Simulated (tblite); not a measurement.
## Frequency calculation, with input and output: C$_{5}$H$_{11}$B$_{2}$

- system: C$_{5}$H$_{11}$B$_{2}$, multiplicity 2
- method: GFN2-xTB harmonic vibrations, gas phase (tblite 0.8.0)

It belongs to a series of runs on one base structure; here: H removed from sp3 C.

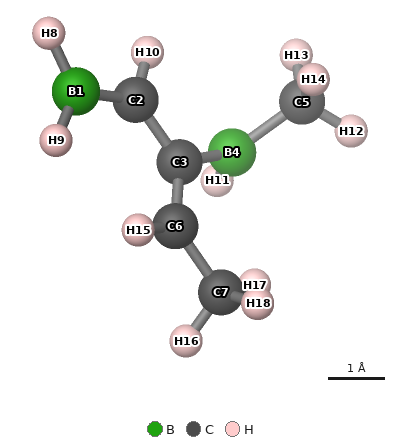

*The structure (ball-and-stick view, seen at a tilt; atoms are numbered from 1 in the order of the input).*

Bond lengths as drawn: B–C 1.52 to 1.57 Å, B–H 1.17 Å, C–C 1.37 to 1.48 Å and C–H 1.08 to 1.09 Å.

The input:
```
{"job": {"kind": "ir", "xc": "GFN2-xTB", "basis": "xTB"}, "charge": 0, "multiplicity": 2}
B     -1.533484     2.412981    -0.576533
C     -0.316796     1.506736    -0.634931
C     -0.195667     0.141899    -0.272655
B      1.201613    -0.504894    -0.569842
C      2.464531    -0.122674     0.284028
C     -1.236543    -0.551042     0.286569
C     -1.150120    -1.971331     0.705871
H     -1.401972     3.544364    -0.857361
H     -2.596640     2.032517    -0.262413
H      0.609679     1.931325    -1.012734
H      1.326939    -1.233784    -1.482259
H      2.964368    -1.016367     0.656738
H      3.199814     0.377435    -0.346860
H      2.258819     0.526007     1.131735
H     -2.179426    -0.056964     0.470595
H     -1.953704    -2.550420     0.247121
H     -0.190659    -2.405717     0.433775
H     -1.279512    -2.053753     1.787501
```

The first line tells a small driver script what to run in tblite; the rest is the geometry in Å.

Run on 1 CPU thread, shared host.

Launched with:
```bash
OMP_NUM_THREADS=1 python <driver script> task.json out
```

The program's output:
```
mode    cm-1     km/mol
  1     -34.4      0.40
  2      41.9      2.76
  3      63.8      1.34
  4     112.9      1.18
  5     125.6      1.95
  6     161.8      0.70
  7     191.7      0.49
  8     197.2      1.10
  9     244.5      0.51
 10     363.4      0.65
 11     496.4      1.92
 12     527.8      1.16
 13     622.4      7.82
 14     700.0      5.66
 15     714.7      3.04
 16     755.6      8.07
 17     816.0    112.06
 18     823.1    143.46
 19     852.6     39.47
 20     895.7      2.97
 21     973.2     33.79
 22     998.6      6.86
 23    1017.7     23.21
 24    1047.3     18.93
 25    1122.5     85.76
 26    1156.3     39.12
 27    1222.2    115.22
 28    1238.1     41.58
 29    1273.9     20.84
 30    1377.0     29.03
 31    1389.1     14.88
 32    1395.8     26.99
 33    1459.7     41.35
 34    1464.0     17.42
 35    1480.8      0.71
 36    1487.4      4.94
 37    1521.8     46.30
 38    2599.6    151.01
 39    2610.5    204.26
 40    2626.6    160.49
 41    2961.5     19.13
 42    2987.2     22.03
 43    2994.0     11.96
 44    3004.2     77.32
 45    3013.0     21.63
 46    3034.8     19.19
 47    3040.5     30.22
 48    3080.2     35.26
```

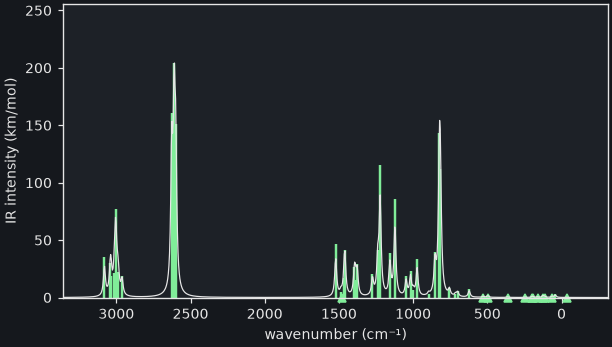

*Harmonic infrared spectrum, unscaled: sticks (degenerate modes added up, dark ones marked on the axis) with a Lorentzian envelope of 16 cm⁻¹ full width, scaled to the tallest stick; imaginary modes are drawn at negative wavenumbers.*

48 modes from 34i to 3080 cm⁻¹, 1 imaginary beyond 8i (34i cm⁻¹): not a clean minimum; so soft a mode can be a shallow saddle, an incomplete relaxation or noise of the force constants. The strongest line is at 2610 cm⁻¹ (204 km/mol).

Summary:

```csv
quantity,value
outcome,converged
total energy,−508.3345 eV
zero-point energy,89.0400 kcal/mol
wall time,0.51 s
peak memory,0.18 GiB
```

Hardware used: one thread of Arm Neoverse V1. The machine was shared with other jobs.
